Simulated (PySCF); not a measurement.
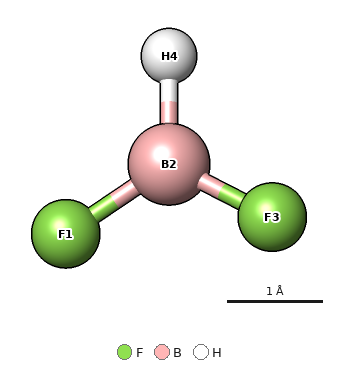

Fig. 1: The starting structure (ball-and-stick view, seen at a tilt; atoms are numbered from 1 in the order of the input).

## Run report: BHF₂, geometry relaxation (part 1 of 3)

The run: geometry relaxation of BHF₂, SMILES FBF. Method and program: HFLYP/DZVP2, RKS (PySCF 2.14.0).

The geometry comes from this level: PBE0-D4/def2-TZVP symmetrised. Figures and captions count atoms from 1; the log counts them from 0 in places.

The program's output:
```
#|     Arguments passed to driver run_optimizer():      |#
convergence_set           GAU_TIGHT
customengine              <pyscf.geomopt.geometric_solver.PySCFEngine object>
maxiter                   50
----------------------------------------------------------
Custom engine selected.
Bonds will be generated from interatomic distances less than 1.20 times sum of covalent radii
12 internal coordinates being used (instead of 12 Cartesians)
Internal coordinate system (atoms numbered from 1):
Distance 1-2
Distance 2-3
Distance 2-4
Angle 1-2-4
Angle 3-2-4
Out-of-Plane 2-1-3-4
Translation-X 1-4
Translation-Y 1-4
Translation-Z 1-4
Rotation-A 1-4
Rotation-B 1-4
Rotation-C 1-4
<class 'geometric.internal.Distance'> : 3
<class 'geometric.internal.Angle'> : 2
<class 'geometric.internal.OutOfPlane'> : 1
<class 'geometric.internal.TranslationX'> : 1
<class 'geometric.internal.TranslationY'> : 1
<class 'geometric.internal.TranslationZ'> : 1
<class 'geometric.internal.RotationA'> : 1
<class 'geometric.internal.RotationB'> : 1
<class 'geometric.internal.RotationC'> : 1
> ===== Optimization Info: ====
> Job type: Energy minimization
> Maximum number of optimization cycles: 50
> Initial / maximum trust radius (Angstrom): 0.100 / 0.300
> Convergence Criteria:
> Will converge when all 5 criteria are reached:
>  |Delta-E| < 1.00e-06
>  RMS-Grad  < 1.00e-05
>  Max-Grad  < 1.50e-05
>  RMS-Disp  < 4.00e-05
>  Max-Disp  < 6.00e-05
> === End Optimization Info ===

Geometry optimization cycle 1
Cartesian coordinates (Angstrom)
 Atom        New coordinates             dX        dY        dZ
   F   1.133380   0.107122  -0.077703    0.000000 -0.000000  0.000000
   B  -0.022714  -0.380850   0.309435    0.000000  0.000000  0.000000
   F  -1.116327   0.178806  -0.154609    0.000000  0.000000  0.000000
   H  -0.077814  -1.304450   1.059835    0.000000  0.000000  0.000000

WARN: Mole.unit (angstrom) is changed to Bohr

converged SCF energy = -225.17215102225
--------------- DFRKS_Scanner gradients ---------------
         x                y                z
0 F     0.0138724534     0.0038897930    -0.0030272053
1 B     0.0001493042     0.0024951928    -0.0020255421
2 F    -0.0133515905     0.0047550715    -0.0039641428
3 H    -0.0006651104    -0.0111209215     0.0090350657
----------------------------------------------
cycle 1: E = -225.172151022  dE = -225.172  norm(grad) = 0.0254839
Step    0 : Gradient = 1.274e-02/1.472e-02 (rms/max) Energy = -225.1721510222
Hessian Eigenvalues: 4.50000e-02 5.00000e-02 5.00000e-02 ... 2.53121e-01 6.36516e-01 6.36521e-01

Geometry optimization cycle 2
Cartesian coordinates (Angstrom)
 Atom        New coordinates             dX        dY        dZ
   F   1.099423   0.114598  -0.084654   -0.033957  0.007476 -0.006951
   B  -0.023854  -0.399263   0.324148   -0.001140 -0.018413  0.014713
   F  -1.081783   0.184060  -0.159014    0.034544  0.005254 -0.004405
   H  -0.077476  -1.299577   1.055708    0.000338  0.004873 -0.004127
converged SCF energy = -225.172382451525
--------------- DFRKS_Scanner gradients ---------------
         x                y                z
0 F    -0.0056651860     0.0044268768    -0.0036407244
1 B    -0.0005578107    -0.0093634096     0.0076522312
2 F     0.0061721235     0.0040450248    -0.0032401027
3 H     0.0000535848     0.0009090673    -0.0007537640
----------------------------------------------
cycle 2: E = -225.172382452  dE = -0.000231429  norm(grad) = 0.0166686
Step    1 : Displace = 2.782e-02/3.535e-02 (rms/max) Trust = 1.000e-01 (=) Grad = 8.334e-03/1.211e-02 (rms/max) E (change) = -225.1723824515 (-2.314e-04) Quality = 0.248
Hessian Eigenvalues: 4.50001e-02 4.99987e-02 5.00000e-02 ... 4.27149e-01 6.36518e-01 6.95923e-01

Geometry optimization cycle 3
Cartesian coordinates (Angstrom)
 Atom        New coordinates             dX        dY        dZ
   F   1.112062   0.105454  -0.077146    0.012639 -0.009144  0.007509
   B  -0.023367  -0.391077   0.317427    0.000487  0.008187 -0.006721
   F  -1.095467   0.175759  -0.152394   -0.013685 -0.008301  0.006620
   H  -0.076927  -1.290381   1.048239    0.000548  0.009196 -0.007470
converged SCF energy = -225.172852658628
--------------- DFRKS_Scanner gradients ---------------
         x                y                z
0 F    -0.0017758455     0.0011477850    -0.0009355504
1 B    -0.0002451003    -0.0041301008     0.0033823270
2 F     0.0019082736     0.0010279621    -0.0008161840
3 H     0.0001170020     0.0019730100    -0.0016125538
----------------------------------------------
cycle 3: E = -225.172852659  dE = -0.000470207  norm(grad) = 0.00676575
Step    2 : Displace = 1.460e-02/1.732e-02 (rms/max) Trust = 1.391e-02 (-) Grad = 3.383e-03/5.344e-03 (rms/max) E (change) = -225.1728526586 (-4.702e-04) Quality = 0.827
Hessian Eigenvalues: 4.50001e-02 4.99987e-02 5.00000e-02 ... 5.17439e-01 6.36518e-01 7.51270e-01

Geometry optimization cycle 4
Cartesian coordinates (Angstrom)
 Atom        New coordinates             dX        dY        dZ
   F   1.118093   0.103514  -0.075978    0.006032 -0.001941  0.001168
   B  -0.023128  -0.386564   0.313309    0.000239  0.004513 -0.004118
   F  -1.101844   0.174204  -0.151472   -0.006376 -0.001555  0.000922
   H  -0.077010  -1.292120   1.049579   -0.000082 -0.001739  0.001340
converged SCF energy = -225.172898265701
--------------- DFRKS_Scanner gradients ---------------
         x                y                z
0 F     0.0009451758     0.0004486954    -0.0003264009
1 B     0.0000378447     0.0005940342    -0.0005151352
2 F    -0.0008863070     0.0005055217    -0.0003955741
3 H    -0.0000920729    -0.0015292106     0.0012553341
----------------------------------------------
cycle 4: E = -225.172898266  dE = -4.56071e-05  norm(grad) = 0.00263463
Step    3 : Displace = 5.642e-03/6.518e-03 (rms/max) Trust = 1.967e-02 (+) Grad = 1.317e-03/1.981e-03 (rms/max) E (change) = -225.1728982657 (-4.561e-05) Quality = 0.722
Hessian Eigenvalues: 4.50028e-02 4.99835e-02 5.00000e-02 ... 4.57009e-01 6.36518e-01 7.29656e-01

Geometry optimization cycle 5
Cartesian coordinates (Angstrom)
 Atom        New coordinates             dX        dY        dZ
   F   1.117456   0.101833  -0.075294   -0.000637 -0.001680  0.000683
   B  -0.023185  -0.386696   0.313508   -0.000057 -0.000133  0.000198
   F  -1.101537   0.172479  -0.150574    0.000307 -0.001725  0.000898
   H  -0.076814  -1.289364   1.047050    0.000196  0.002755 -0.002529
converged SCF energy = -225.172905992493
--------------- DFRKS_Scanner gradients ---------------
         x                y                z
0 F    -0.0001726332    -0.0002471907     0.0001741544
1 B     0.0000134490     0.0002882408    -0.0000881851
2 F     0.0001484854    -0.0002586660     0.0001781270
3 H     0.0000153249     0.0002367690    -0.0002458705
----------------------------------------------
cycle 5: E = -225.172905992  dE = -7.72679e-06  norm(grad) = 0.000670602
Step    4 : Displace = 2.307e-03/3.776e-03 (rms/max) Trust = 1.967e-02 (=) Grad = 3.353e-04/3.482e-04 (rms/max) E (change) = -225.1729059925 (-7.727e-06) Quality = 0.767
Hessian Eigenvalues: 4.51891e-02 4.98996e-02 5.00000e-02 ... 5.34102e-01 6.36518e-01 7.09846e-01

Geometry optimization cycle 6
Cartesian coordinates (Angstrom)
 Atom        New coordinates             dX        dY        dZ
   F   1.117164   0.102362  -0.075657   -0.000292  0.000528 -0.000362
   B  -0.023231  -0.387924   0.312635   -0.000046 -0.001228 -0.000873
   F  -1.101328   0.172977  -0.150773    0.000209  0.000498 -0.000200
   H  -0.076838  -1.289805   1.047874   -0.000024 -0.000441  0.000823
converged SCF energy = -225.172906122957
--------------- DFRKS_Scanner gradients ---------------
         x                y                z
0 F    -0.0000203048     0.0000916644     0.0001096014
1 B     0.0000015958    -0.0002877521    -0.0002835281
2 F     0.0000227978     0.0000888118     0.0001042200
3 H     0.0000004539     0.0001261761     0.0000880081
----------------------------------------------
cycle 6: E = -225.172906123  dE = -1.30464e-07  norm(grad) = 0.000476397
Step    5 : Displace = 9.656e-04/1.292e-03 (rms/max) Trust = 2.782e-02 (+) Grad = 2.382e-04/4.040e-04 (rms/max) E (change) = -225.1729061230 (-1.305e-07) Quality = 0.160
Hessian Eigenvalues: 4.86564e-02 5.00000e-02 5.00000e-02 ... 4.50052e-01 6.36518e-01 7.10275e-01

Geometry optimization cycle 7
Cartesian coordinates (Angstrom)
 Atom        New coordinates             dX        dY        dZ
   F   1.117128   0.102269  -0.076013   -0.000035 -0.000093 -0.000357
   B  -0.023248  -0.387531   0.313232   -0.000017  0.000393  0.000597
   F  -1.101312   0.172879  -0.151089    0.000016 -0.000098 -0.000316
   H  -0.076843  -1.290176   1.047787   -0.000004 -0.000370 -0.000086
converged SCF energy = -225.172906598603
--------------- DFRKS_Scanner gradients ---------------
         x                y                z
0 F     0.0000398122     0.0000866251    -0.0000162328
1 B    -0.0000030613    -0.0001298292     0.0000003541
2 F    -0.0000287402     0.0000872698    -0.0000253437
3 H    -0.0000033968    -0.0000250167     0.0000594535
----------------------------------------------
cycle 7: E = -225.172906599  dE = -4.75646e-07  norm(grad) = 0.000198681
Step    6 : Displace = 4.704e-04/7.703e-04 (rms/max) Trust = 4.828e-04 (-) Grad = 9.934e-05/1.299e-04 (rms/max) E (change) = -225.1729065986 (-4.756e-07) Quality = 0.738
Hessian Eigenvalues: 4.88718e-02 5.00000e-02 5.00000e-02 ... 4.29838e-01 6.36518e-01 7.03267e-01

Geometry optimization cycle 8
Cartesian coordinates (Angstrom)
 Atom        New coordinates             dX        dY        dZ
   F   1.117159   0.101819  -0.076226    0.000031 -0.000450 -0.000213
   B  -0.023281  -0.387401   0.313182   -0.000033  0.000130 -0.000050
   F  -1.101507   0.172423  -0.151153   -0.000196 -0.000456 -0.000063
   H  -0.076810  -1.290080   1.047464    0.000032  0.000096 -0.000323
converged SCF energy = -225.172906659982
--------------- DFRKS_Scanner gradients ---------------
         x                y                z
0 F    -0.0000153075    -0.0000297896     0.0000320030
1 B     0.0000030290     0.0000554272    -0.0000049544
2 F     0.0000154849    -0.0000321962     0.0000262434
3 H     0.0000014428     0.0000256881    -0.0000350837
----------------------------------------------
cycle 8: E = -225.17290666  dE = -6.13792e-08  norm(grad) = 9.5445e-05
Step    7 : Displace = 2.988e-04/3.265e-04 (rms/max) Trust = 4.828e-04 (=) Grad = 4.772e-05/5.573e-05 (rms/max) E (change) = -225.1729066600 (-6.138e-08) Quality = 0.616
Hessian Eigenvalues: 4.17095e-02 5.00000e-02 5.00000e-02 ... 5.64774e-01 6.36518e-01 7.24157e-01

Geometry optimization cycle 9
Cartesian coordinates (Angstrom)
 Atom        New coordinates             dX        dY        dZ
   F   1.117049   0.101654  -0.076599   -0.000110 -0.000165 -0.000373
   B  -0.023327  -0.387644   0.313010   -0.000045 -0.000243 -0.000171
   F  -1.101550   0.172239  -0.151349   -0.000043 -0.000183 -0.000197
   H  -0.076795  -1.290248   1.047482    0.000015 -0.000168  0.000017
converged SCF energy = -225.172906676422
--------------- DFRKS_Scanner gradients ---------------
         x                y                z
0 F    -0.0000006267     0.0000016702     0.0000115871
1 B     0.0000015517     0.0000173080     0.0000086893
2 F     0.0000040281     0.0000001540     0.0000052593
3 H    -0.0000002901     0.0000000057    -0.0000073362
----------------------------------------------
cycle 9: E = -225.172906676  dE = -1.64396e-08  norm(grad) = 2.47535e-05
Step    8 : Displace = 8.509e-05/1.058e-04 (rms/max) Trust = 4.828e-04 (=) Grad = 1.238e-05/1.943e-05 (rms/max) E (change) = -225.1729066764 (-1.644e-08) Quality = 0.760
Hessian Eigenvalues: 1.57111e-02 5.00000e-02 5.00000e-02 ... 6.36515e-01 6.48553e-01 8.29182e-01

Geometry optimization cycle 10
Cartesian coordinates (Angstrom)
 Atom        New coordinates             dX        dY        dZ
   F   1.116750   0.100917  -0.077780   -0.000299 -0.000737 -0.001181
   B  -0.023481  -0.388353   0.312397   -0.000155 -0.000709 -0.000614
   F  -1.101798   0.171446  -0.151940   -0.000247 -0.000793 -0.000591
   H  -0.076739  -1.290658   1.047345    0.000056 -0.000410 -0.000137
converged SCF energy = -225.172906680417
--------------- DFRKS_Scanner gradients ---------------
         x                y                z
0 F     0.0000146943     0.0000330539    -0.0000072900
1 B    -0.0000006486    -0.0000197834     0.0000188422
2 F    -0.0000072794     0.0000322266    -0.0000147401
3 H    -0.0000020514    -0.0000263080     0.0000213565
----------------------------------------------
cycle 10: E = -225.17290668  dE = -3.99558e-09  norm(grad) = 6.75995e-05
Step    9 : Displace = 8.604e-05/1.072e-04 (rms/max) Trust = 6.828e-04 (+) Grad = 3.380e-05/3.690e-05 (rms/max) E (change) = -225.1729066804 (-3.996e-09) Quality = 0.118
Hessian Eigenvalues: 2.78657e-03 5.00000e-02 5.00000e-02 ... 6.36522e-01 6.77029e-01 1.31642e+00

Geometry optimization cycle 11
Cartesian coordinates (Angstrom)
 Atom        New coordinates             dX        dY        dZ
   F   1.116346   0.099791  -0.079451   -0.000405 -0.001126 -0.001671
   B  -0.023702  -0.389326   0.311506   -0.000221 -0.000974 -0.000891
   F  -1.102197   0.170237  -0.152747   -0.000399 -0.001209 -0.000806
   H  -0.076646  -1.291172   1.047078    0.000093 -0.000514 -0.000267
converged SCF energy = -225.172906686025
--------------- DFRKS_Scanner gradients ---------------
         x                y                z
0 F     0.0000218326     0.0000493046    -0.0000159134
1 B    -0.0000018305    -0.0000427468     0.0000227965
2 F    -0.0000123686     0.0000486601    -0.0000235777
3 H    -0.0000028421    -0.0000359467     0.0000348158
```

Run time: the PySCF run behind this (4 atoms in its input) took 42 s of wall time on one thread of AMD EPYC 7B13 (Zen 3). The host was shared with other jobs, which can slow a run.
